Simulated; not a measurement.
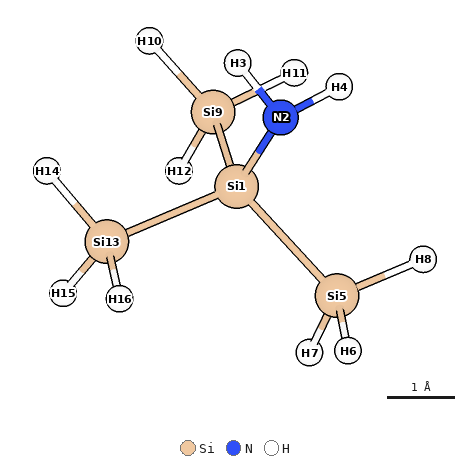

**Figure 1.** The structure as given in the input (ball-and-stick view, seen at a tilt; atoms are numbered from 1 in the order of the input). Bond lengths as drawn: H–N 1.05 Å, H–Si 1.44 Å, N–Si 1.80 Å and Si–Si 2.25 to 2.26 Å.

# Molecular dynamics, with input and output: Si4NH11 (part 1 of 3)

The run: molecular dynamics of Si4NH11. Method and program: RKS PBE0-D4/STO-3G.

It belongs to a series of runs on one base structure; here: dynamics from the start. Figures and captions count atoms from 1; the log counts them from 0 in places.

### Input
```yaml
crystal:
  periodic: [false, false, false]
  atoms:
    - { symbol: Si, position_ang: [0.034387, -0.073369, 0.010396] }
    - { symbol: "N", position_ang: [0.14277, -0.379185, 1.783101] }
    - { symbol: H, position_ang: [-0.829085, -0.377183, 2.182856] }
    - { symbol: H, position_ang: [0.577324, 0.460738, 2.241408] }
    - { symbol: Si, position_ang: [2.152638, 0.05267, -0.739121] }
    - { symbol: H, position_ang: [2.865518, -1.187126, -0.546031] }
    - { symbol: H, position_ang: [2.170942, 0.356691, -2.150461] }
    - { symbol: H, position_ang: [2.882557, 1.098046, -0.061228] }
    - { symbol: Si, position_ang: [-1.074837, 1.827273, -0.512466] }
    - { symbol: H, position_ang: [-2.439388, 1.793644, -0.040042] }
    - { symbol: H, position_ang: [-0.445798, 2.98804, 0.073503] }
    - { symbol: H, position_ang: [-1.114021, 2.028629, -1.942033] }
    - { symbol: Si, position_ang: [-1.038471, -1.844905, -0.870177] }
    - { symbol: H, position_ang: [-2.331197, -2.027846, -0.253289] }
    - { symbol: H, position_ang: [-1.256309, -1.649785, -2.284143] }
    - { symbol: H, position_ang: [-0.28763, -3.066231, -0.70477] }
basis:
  gaussian: { orbitals: STO-3G }
hamiltonian:
  xc: pbe0
  dispersion: d4
md:
  timestep: 0.25
  n_steps: 300
  ensemble: nve
  temperature: 300.0
  initial_velocities: maxwell_boltzmann
  seed: 164587
  masses: [{ species: H, mass: 2.014 }]
```

Run as:
```bash
dft run input.yaml --threads 1 --pin off --max-ram 2048MiB --backend cpu --events-out ev --progress --plain --runs-dir out
```

### The program's output
```
Engine: dft, aarch64-unknown-linux-gnu
Functional definition: PBE0
  parameter a = 0.25
  parameter kappa = 0.804
  parameter beta = 0.06672455060314922
  exchange = (1 - a)*pbe_x(kappa = kappa, mu = beta*pi^2/3) + a*exact_x
  correlation = pbe_c(beta = beta)
685 factors; integrals over basis functions are off by at most 1.2e-5 eV
mean field evaluation 1: about -32778.9122 eV, gradient 2.7e1 eV
mean field evaluation 2: about -32779.1821 eV, gradient 2.6e1 eV
mean field evaluation 4: about -32781.3667 eV, gradient 4.5e-1 eV
mean field evaluation 8: about -32781.3266 eV, gradient 2.0e-2 eV
mean field -32781.32658690 eV, -1204.6915320873 hartree, gradient 3.7e-5 eV, S^2 0.000000; 0 other end points of the search recorded, 0 dependent functions left out
the calculation of the forces begins
reference -32781.32660831 eV, -1204.6915328741 hartree; 37, 37 occupied and 15, 15 virtual orbitals, 685 factors
md step     0: t =     0.00 fs  T =   300.0 K  F+E_penalty+E_count = -32781.73529437 eV  E_kin = 0.542892 eV  conserved = -32781.19240237 eV  (21 SCF iters)
these checks for a lower state are left out or cut short: starts, cluster_reference, orbital_swaps, neighbouring_geometries, increment
685 factors; integrals over basis functions are off by at most 1.2e-5 eV
mean field evaluation 16: about -32781.3248 eV, gradient 2.2e-4 eV
mean field -32781.32483034 eV, -1204.6914675351 hartree, gradient 2.3e-5 eV, S^2 0.000000; 0 other end points of the search recorded, 0 dependent functions left out
the calculation of the forces begins
reference -32781.32485176 eV, -1204.6914683223 hartree; 37, 37 occupied and 15, 15 virtual orbitals, 685 factors
md step     1: t =     0.25 fs  T =   299.0 K  F+E_penalty+E_count = -32781.73341954 eV  E_kin = 0.541020 eV  conserved = -32781.19239939 eV  (20 SCF iters)
[... from here on the SCF iterations and repeated set-up lines of each step are left out, up to the last step ...]
md step     2: t =     0.50 fs  T =   295.9 K  F+E_penalty+E_count = -32781.72784762 eV  E_kin = 0.535460 eV  conserved = -32781.19238809 eV  (20 SCF iters)
md step     3: t =     0.75 fs  T =   290.9 K  F+E_penalty+E_count = -32781.71876660 eV  E_kin = 0.526398 eV  conserved = -32781.19236848 eV  (20 SCF iters)
md step     4: t =     1.00 fs  T =   284.1 K  F+E_penalty+E_count = -32781.70649459 eV  E_kin = 0.514153 eV  conserved = -32781.19234157 eV  (20 SCF iters)
md step     5: t =     1.25 fs  T =   275.8 K  F+E_penalty+E_count = -32781.69146734 eV  E_kin = 0.499159 eV  conserved = -32781.19230815 eV  (20 SCF iters)
md step     6: t =     1.50 fs  T =   266.3 K  F+E_penalty+E_count = -32781.67422169 eV  E_kin = 0.481952 eV  conserved = -32781.19226983 eV  (20 SCF iters)
md step     7: t =     1.75 fs  T =   255.9 K  F+E_penalty+E_count = -32781.65537151 eV  E_kin = 0.463143 eV  conserved = -32781.19222854 eV  (20 SCF iters)
md step     8: t =     2.00 fs  T =   245.0 K  F+E_penalty+E_count = -32781.63557872 eV  E_kin = 0.443393 eV  conserved = -32781.19218602 eV  (20 SCF iters)
md step     9: t =     2.25 fs  T =   234.0 K  F+E_penalty+E_count = -32781.61552213 eV  E_kin = 0.423378 eV  conserved = -32781.19214452 eV  (20 SCF iters)
md step    10: t =     2.50 fs  T =   223.1 K  F+E_penalty+E_count = -32781.59586336 eV  E_kin = 0.403757 eV  conserved = -32781.19210604 eV  (20 SCF iters)
md step    11: t =     2.75 fs  T =   212.8 K  F+E_penalty+E_count = -32781.57721461 eV  E_kin = 0.385142 eV  conserved = -32781.19207250 eV  (20 SCF iters)
md step    12: t =     3.00 fs  T =   203.4 K  F+E_penalty+E_count = -32781.56010910 eV  E_kin = 0.368064 eV  conserved = -32781.19204549 eV  (20 SCF iters)
md step    13: t =     3.25 fs  T =   195.0 K  F+E_penalty+E_count = -32781.54497711 eV  E_kin = 0.352951 eV  conserved = -32781.19202602 eV  (19 SCF iters)
md step    14: t =     3.50 fs  T =   187.9 K  F+E_penalty+E_count = -32781.53212898 eV  E_kin = 0.340115 eV  conserved = -32781.19201439 eV  (20 SCF iters)
md step    15: t =     3.75 fs  T =   182.2 K  F+E_penalty+E_count = -32781.52174732 eV  E_kin = 0.329736 eV  conserved = -32781.19201109 eV  (17 SCF iters)
md step    16: t =     4.00 fs  T =   177.9 K  F+E_penalty+E_count = -32781.51388529 eV  E_kin = 0.321870 eV  conserved = -32781.19201553 eV  (17 SCF iters)
md step    17: t =     4.25 fs  T =   174.9 K  F+E_penalty+E_count = -32781.50847455 eV  E_kin = 0.316448 eV  conserved = -32781.19202654 eV  (16 SCF iters)
md step    18: t =     4.50 fs  T =   173.1 K  F+E_penalty+E_count = -32781.50533975 eV  E_kin = 0.313297 eV  conserved = -32781.19204302 eV  (16 SCF iters)
md step    19: t =     4.75 fs  T =   172.5 K  F+E_penalty+E_count = -32781.50421698 eV  E_kin = 0.312153 eV  conserved = -32781.19206361 eV  (16 SCF iters)
md step    20: t =     5.00 fs  T =   172.8 K  F+E_penalty+E_count = -32781.50477571 eV  E_kin = 0.312689 eV  conserved = -32781.19208687 eV  (15 SCF iters)
md step    21: t =     5.25 fs  T =   173.8 K  F+E_penalty+E_count = -32781.50664176 eV  E_kin = 0.314530 eV  conserved = -32781.19211138 eV  (15 SCF iters)
md step    22: t =     5.50 fs  T =   175.3 K  F+E_penalty+E_count = -32781.50941957 eV  E_kin = 0.317284 eV  conserved = -32781.19213588 eV  (22 SCF iters)
md step    23: t =     5.75 fs  T =   177.1 K  F+E_penalty+E_count = -32781.51271292 eV  E_kin = 0.320553 eV  conserved = -32781.19215966 eV  (16 SCF iters)
md step    24: t =     6.00 fs  T =   179.0 K  F+E_penalty+E_count = -32781.51614074 eV  E_kin = 0.323960 eV  conserved = -32781.19218112 eV  (15 SCF iters)
md step    25: t =     6.25 fs  T =   180.8 K  F+E_penalty+E_count = -32781.51935360 eV  E_kin = 0.327153 eV  conserved = -32781.19220026 eV  (15 SCF iters)
md step    26: t =     6.50 fs  T =   182.3 K  F+E_penalty+E_count = -32781.52204140 eV  E_kin = 0.329825 eV  conserved = -32781.19221601 eV  (17 SCF iters)
md step    27: t =     6.75 fs  T =   183.3 K  F+E_penalty+E_count = -32781.52394271 eV  E_kin = 0.331714 eV  conserved = -32781.19222870 eV  (16 SCF iters)
md step    28: t =     7.00 fs  T =   183.8 K  F+E_penalty+E_count = -32781.52484655 eV  E_kin = 0.332609 eV  conserved = -32781.19223786 eV  (17 SCF iters)
md step    29: t =     7.25 fs  T =   183.7 K  F+E_penalty+E_count = -32781.52459532 eV  E_kin = 0.332351 eV  conserved = -32781.19224397 eV  (17 SCF iters)
md step    30: t =     7.50 fs  T =   182.8 K  F+E_penalty+E_count = -32781.52308280 eV  E_kin = 0.330836 eV  conserved = -32781.19224718 eV  (17 SCF iters)
md step    31: t =     7.75 fs  T =   181.3 K  F+E_penalty+E_count = -32781.52025217 eV  E_kin = 0.328005 eV  conserved = -32781.19224759 eV  (16 SCF iters)
md step    32: t =     8.00 fs  T =   179.0 K  F+E_penalty+E_count = -32781.51609292 eV  E_kin = 0.323847 eV  conserved = -32781.19224544 eV  (16 SCF iters)
md step    33: t =     8.25 fs  T =   175.9 K  F+E_penalty+E_count = -32781.51063696 eV  E_kin = 0.318396 eV  conserved = -32781.19224114 eV  (15 SCF iters)
md step    34: t =     8.50 fs  T =   172.3 K  F+E_penalty+E_count = -32781.50395378 eV  E_kin = 0.311719 eV  conserved = -32781.19223467 eV  (16 SCF iters)
md step    35: t =     8.75 fs  T =   167.9 K  F+E_penalty+E_count = -32781.49614707 eV  E_kin = 0.303921 eV  conserved = -32781.19222643 eV  (16 SCF iters)
md step    36: t =     9.00 fs  T =   163.1 K  F+E_penalty+E_count = -32781.48734984 eV  E_kin = 0.295133 eV  conserved = -32781.19221666 eV  (16 SCF iters)
md step    37: t =     9.25 fs  T =   157.8 K  F+E_penalty+E_count = -32781.47772049 eV  E_kin = 0.285515 eV  conserved = -32781.19220562 eV  (16 SCF iters)
md step    38: t =     9.50 fs  T =   152.1 K  F+E_penalty+E_count = -32781.46743871 eV  E_kin = 0.275245 eV  conserved = -32781.19219348 eV  (16 SCF iters)
md step    39: t =     9.75 fs  T =   146.2 K  F+E_penalty+E_count = -32781.45670165 eV  E_kin = 0.264521 eV  conserved = -32781.19218055 eV  (17 SCF iters)
md step    40: t =    10.00 fs  T =   140.1 K  F+E_penalty+E_count = -32781.44571975 eV  E_kin = 0.253553 eV  conserved = -32781.19216708 eV  (18 SCF iters)
md step    41: t =    10.25 fs  T =   134.0 K  F+E_penalty+E_count = -32781.43471225 eV  E_kin = 0.242559 eV  conserved = -32781.19215283 eV  (19 SCF iters)
md step    42: t =    10.50 fs  T =   128.1 K  F+E_penalty+E_count = -32781.42390483 eV  E_kin = 0.231766 eV  conserved = -32781.19213900 eV  (19 SCF iters)
md step    43: t =    10.75 fs  T =   122.3 K  F+E_penalty+E_count = -32781.41352228 eV  E_kin = 0.221397 eV  conserved = -32781.19212525 eV  (18 SCF iters)
md step    44: t =    11.00 fs  T =   117.0 K  F+E_penalty+E_count = -32781.40378613 eV  E_kin = 0.211674 eV  conserved = -32781.19211180 eV  (19 SCF iters)
md step    45: t =    11.25 fs  T =   112.1 K  F+E_penalty+E_count = -32781.39491026 eV  E_kin = 0.202811 eV  conserved = -32781.19209958 eV  (18 SCF iters)
md step    46: t =    11.50 fs  T =   107.8 K  F+E_penalty+E_count = -32781.38709475 eV  E_kin = 0.195006 eV  conserved = -32781.19208838 eV  (20 SCF iters)
md step    47: t =    11.75 fs  T =   104.1 K  F+E_penalty+E_count = -32781.38052344 eV  E_kin = 0.188445 eV  conserved = -32781.19207845 eV  (20 SCF iters)
md step    48: t =    12.00 fs  T =   101.3 K  F+E_penalty+E_count = -32781.37535985 eV  E_kin = 0.183290 eV  conserved = -32781.19207005 eV  (22 SCF iters)
md step    49: t =    12.25 fs  T =    99.3 K  F+E_penalty+E_count = -32781.37174399 eV  E_kin = 0.179681 eV  conserved = -32781.19206322 eV  (20 SCF iters)
md step    50: t =    12.50 fs  T =    98.2 K  F+E_penalty+E_count = -32781.36979022 eV  E_kin = 0.177732 eV  conserved = -32781.19205812 eV  (20 SCF iters)
md step    51: t =    12.75 fs  T =    98.1 K  F+E_penalty+E_count = -32781.36958527 eV  E_kin = 0.177530 eV  conserved = -32781.19205482 eV  (20 SCF iters)
md step    52: t =    13.00 fs  T =    99.0 K  F+E_penalty+E_count = -32781.37118676 eV  E_kin = 0.179133 eV  conserved = -32781.19205339 eV  (20 SCF iters)
md step    53: t =    13.25 fs  T =   100.9 K  F+E_penalty+E_count = -32781.37462197 eV  E_kin = 0.182568 eV  conserved = -32781.19205397 eV  (20 SCF iters)
md step    54: t =    13.50 fs  T =   103.8 K  F+E_penalty+E_count = -32781.37988615 eV  E_kin = 0.187830 eV  conserved = -32781.19205662 eV  (20 SCF iters)
md step    55: t =    13.75 fs  T =   107.7 K  F+E_penalty+E_count = -32781.38694081 eV  E_kin = 0.194879 eV  conserved = -32781.19206167 eV  (19 SCF iters)
md step    56: t =    14.00 fs  T =   112.5 K  F+E_penalty+E_count = -32781.39571040 eV  E_kin = 0.203641 eV  conserved = -32781.19206899 eV  (20 SCF iters)
md step    57: t =    14.25 fs  T =   118.3 K  F+E_penalty+E_count = -32781.40608047 eV  E_kin = 0.214001 eV  conserved = -32781.19207934 eV  (20 SCF iters)
md step    58: t =    14.50 fs  T =   124.8 K  F+E_penalty+E_count = -32781.41789277 eV  E_kin = 0.225800 eV  conserved = -32781.19209304 eV  (19 SCF iters)
md step    59: t =    14.75 fs  T =   132.0 K  F+E_penalty+E_count = -32781.43094133 eV  E_kin = 0.238832 eV  conserved = -32781.19210918 eV  (18 SCF iters)
md step    60: t =    15.00 fs  T =   139.7 K  F+E_penalty+E_count = -32781.44497284 eV  E_kin = 0.252845 eV  conserved = -32781.19212804 eV  (19 SCF iters)
md step    61: t =    15.25 fs  T =   147.8 K  F+E_penalty+E_count = -32781.45968537 eV  E_kin = 0.267536 eV  conserved = -32781.19214974 eV  (18 SCF iters)
md step    62: t =    15.50 fs  T =   156.1 K  F+E_penalty+E_count = -32781.47473111 eV  E_kin = 0.282557 eV  conserved = -32781.19217388 eV  (19 SCF iters)
md step    63: t =    15.75 fs  T =   164.4 K  F+E_penalty+E_count = -32781.48972336 eV  E_kin = 0.297524 eV  conserved = -32781.19219981 eV  (19 SCF iters)
md step    64: t =    16.00 fs  T =   172.4 K  F+E_penalty+E_count = -32781.50424755 eV  E_kin = 0.312021 eV  conserved = -32781.19222671 eV  (19 SCF iters)
md step    65: t =    16.25 fs  T =   179.9 K  F+E_penalty+E_count = -32781.51787547 eV  E_kin = 0.325622 eV  conserved = -32781.19225315 eV  (18 SCF iters)
md step    66: t =    16.50 fs  T =   186.7 K  F+E_penalty+E_count = -32781.53018417 eV  E_kin = 0.337906 eV  conserved = -32781.19227803 eV  (18 SCF iters)
md step    67: t =    16.75 fs  T =   192.6 K  F+E_penalty+E_count = -32781.54077549 eV  E_kin = 0.348475 eV  conserved = -32781.19230003 eV  (19 SCF iters)
md step    68: t =    17.00 fs  T =   197.3 K  F+E_penalty+E_count = -32781.54929686 eV  E_kin = 0.356979 eV  conserved = -32781.19231786 eV  (19 SCF iters)
md step    69: t =    17.25 fs  T =   200.7 K  F+E_penalty+E_count = -32781.55546125 eV  E_kin = 0.363131 eV  conserved = -32781.19233053 eV  (19 SCF iters)
md step    70: t =    17.50 fs  T =   202.7 K  F+E_penalty+E_count = -32781.55906404 eV  E_kin = 0.366727 eV  conserved = -32781.19233717 eV  (19 SCF iters)
md step    71: t =    17.75 fs  T =   203.2 K  F+E_penalty+E_count = -32781.55999633 eV  E_kin = 0.367659 eV  conserved = -32781.19233721 eV  (23 SCF iters)
md step    72: t =    18.00 fs  T =   202.2 K  F+E_penalty+E_count = -32781.55825417 eV  E_kin = 0.365923 eV  conserved = -32781.19233128 eV  (19 SCF iters)
md step    73: t =    18.25 fs  T =   199.8 K  F+E_penalty+E_count = -32781.55393824 eV  E_kin = 0.361620 eV  conserved = -32781.19231805 eV  (19 SCF iters)
md step    74: t =    18.50 fs  T =   196.1 K  F+E_penalty+E_count = -32781.54725579 eV  E_kin = 0.354957 eV  conserved = -32781.19229893 eV  (19 SCF iters)
md step    75: t =    18.75 fs  T =   191.3 K  F+E_penalty+E_count = -32781.53850901 eV  E_kin = 0.346235 eV  conserved = -32781.19227445 eV  (19 SCF iters)
md step    76: t =    19.00 fs  T =   185.6 K  F+E_penalty+E_count = -32781.52808381 eV  E_kin = 0.335838 eV  conserved = -32781.19224581 eV  (19 SCF iters)
md step    77: t =    19.25 fs  T =   179.2 K  F+E_penalty+E_count = -32781.51643285 eV  E_kin = 0.324218 eV  conserved = -32781.19221475 eV  (20 SCF iters)
md step    78: t =    19.50 fs  T =   172.3 K  F+E_penalty+E_count = -32781.50405385 eV  E_kin = 0.311872 eV  conserved = -32781.19218170 eV  (20 SCF iters)
md step    79: t =    19.75 fs  T =   165.4 K  F+E_penalty+E_count = -32781.49147082 eV  E_kin = 0.299322 eV  conserved = -32781.19214868 eV  (20 SCF iters)
md step    80: t =    20.00 fs  T =   158.6 K  F+E_penalty+E_count = -32781.47920901 eV  E_kin = 0.287092 eV  conserved = -32781.19211696 eV  (20 SCF iters)
md step    81: t =    20.25 fs  T =   152.3 K  F+E_penalty+E_count = -32781.46777324 eV  E_kin = 0.275685 eV  conserved = -32781.19208781 eV  (20 SCF iters)
md step    82: t =    20.50 fs  T =   146.7 K  F+E_penalty+E_count = -32781.45762669 eV  E_kin = 0.265564 eV  conserved = -32781.19206254 eV  (20 SCF iters)
md step    83: t =    20.75 fs  T =   142.1 K  F+E_penalty+E_count = -32781.44917097 eV  E_kin = 0.257129 eV  conserved = -32781.19204172 eV  (20 SCF iters)
md step    84: t =    21.00 fs  T =   138.5 K  F+E_penalty+E_count = -32781.44273193 eV  E_kin = 0.250705 eV  conserved = -32781.19202709 eV  (20 SCF iters)
md step    85: t =    21.25 fs  T =   136.2 K  F+E_penalty+E_count = -32781.43854391 eV  E_kin = 0.246525 eV  conserved = -32781.19201855 eV  (20 SCF iters)
md step    86: t =    21.50 fs  T =   135.2 K  F+E_penalty+E_count = -32781.43674360 eV  E_kin = 0.244727 eV  conserved = -32781.19201645 eV  (19 SCF iters)
md step    87: t =    21.75 fs  T =   135.6 K  F+E_penalty+E_count = -32781.43736473 eV  E_kin = 0.245344 eV  conserved = -32781.19202081 eV  (19 SCF iters)
md step    88: t =    22.00 fs  T =   137.2 K  F+E_penalty+E_count = -32781.44033819 eV  E_kin = 0.248307 eV  conserved = -32781.19203135 eV  (19 SCF iters)
md step    89: t =    22.25 fs  T =   140.1 K  F+E_penalty+E_count = -32781.44549595 eV  E_kin = 0.253448 eV  conserved = -32781.19204747 eV  (19 SCF iters)
md step    90: t =    22.50 fs  T =   144.0 K  F+E_penalty+E_count = -32781.45257942 eV  E_kin = 0.260511 eV  conserved = -32781.19206866 eV  (19 SCF iters)
md step    91: t =    22.75 fs  T =   148.7 K  F+E_penalty+E_count = -32781.46125002 eV  E_kin = 0.269156 eV  conserved = -32781.19209396 eV  (19 SCF iters)
md step    92: t =    23.00 fs  T =   154.2 K  F+E_penalty+E_count = -32781.47110420 eV  E_kin = 0.278981 eV  conserved = -32781.19212294 eV  (19 SCF iters)
md step    93: t =    23.25 fs  T =   160.0 K  F+E_penalty+E_count = -32781.48168711 eV  E_kin = 0.289534 eV  conserved = -32781.19215331 eV  (19 SCF iters)
md step    94: t =    23.50 fs  T =   166.0 K  F+E_penalty+E_count = -32781.49251404 eV  E_kin = 0.300329 eV  conserved = -32781.19218472 eV  (18 SCF iters)
md step    95: t =    23.75 fs  T =   171.8 K  F+E_penalty+E_count = -32781.50308462 eV  E_kin = 0.310870 eV  conserved = -32781.19221436 eV  (22 SCF iters)
md step    96: t =    24.00 fs  T =   177.2 K  F+E_penalty+E_count = -32781.51290853 eV  E_kin = 0.320665 eV  conserved = -32781.19224370 eV  (19 SCF iters)
md step    97: t =    24.25 fs  T =   181.9 K  F+E_penalty+E_count = -32781.52151609 eV  E_kin = 0.329246 eV  conserved = -32781.19227047 eV  (19 SCF iters)
md step    98: t =    24.50 fs  T =   185.8 K  F+E_penalty+E_count = -32781.52848108 eV  E_kin = 0.336188 eV  conserved = -32781.19229353 eV  (19 SCF iters)
md step    99: t =    24.75 fs  T =   188.5 K  F+E_penalty+E_count = -32781.53343680 eV  E_kin = 0.341125 eV  conserved = -32781.19231227 eV  (19 SCF iters)
md step   100: t =    25.00 fs  T =   190.0 K  F+E_penalty+E_count = -32781.53608950 eV  E_kin = 0.343764 eV  conserved = -32781.19232542 eV  (18 SCF iters)
md step   101: t =    25.25 fs  T =   190.0 K  F+E_penalty+E_count = -32781.53623269 eV  E_kin = 0.343900 eV  conserved = -32781.19233295 eV  (19 SCF iters)
md step   102: t =    25.50 fs  T =   188.7 K  F+E_penalty+E_count = -32781.53375414 eV  E_kin = 0.341420 eV  conserved = -32781.19233389 eV  (18 SCF iters)
md step   103: t =    25.75 fs  T =   185.8 K  F+E_penalty+E_count = -32781.52864338 eV  E_kin = 0.336315 eV  conserved = -32781.19232802 eV  (19 SCF iters)
md step   104: t =    26.00 fs  T =   181.6 K  F+E_penalty+E_count = -32781.52099376 eV  E_kin = 0.328677 eV  conserved = -32781.19231627 eV  (19 SCF iters)
md step   105: t =    26.25 fs  T =   176.1 K  F+E_penalty+E_count = -32781.51099776 eV  E_kin = 0.318699 eV  conserved = -32781.19229852 eV  (19 SCF iters)
md step   106: t =    26.50 fs  T =   169.5 K  F+E_penalty+E_count = -32781.49894203 eV  E_kin = 0.306666 eV  conserved = -32781.19227578 eV  (19 SCF iters)
md step   107: t =    26.75 fs  T =   161.9 K  F+E_penalty+E_count = -32781.48519495 eV  E_kin = 0.292946 eV  conserved = -32781.19224895 eV  (19 SCF iters)
md step   108: t =    27.00 fs  T =   153.6 K  F+E_penalty+E_count = -32781.47019159 eV  E_kin = 0.277973 eV  conserved = -32781.19221891 eV  (18 SCF iters)
md step   109: t =    27.25 fs  T =   144.9 K  F+E_penalty+E_count = -32781.45441617 eV  E_kin = 0.262229 eV  conserved = -32781.19218711 eV  (19 SCF iters)
```

Timing: the PBE0-D4/STO-3G dynamics run behind this (16 atoms in its input) took 17 min on one thread of Arm Neoverse V2, with a peak memory of 0.14 GiB. The host was shared, and the program was a development build.
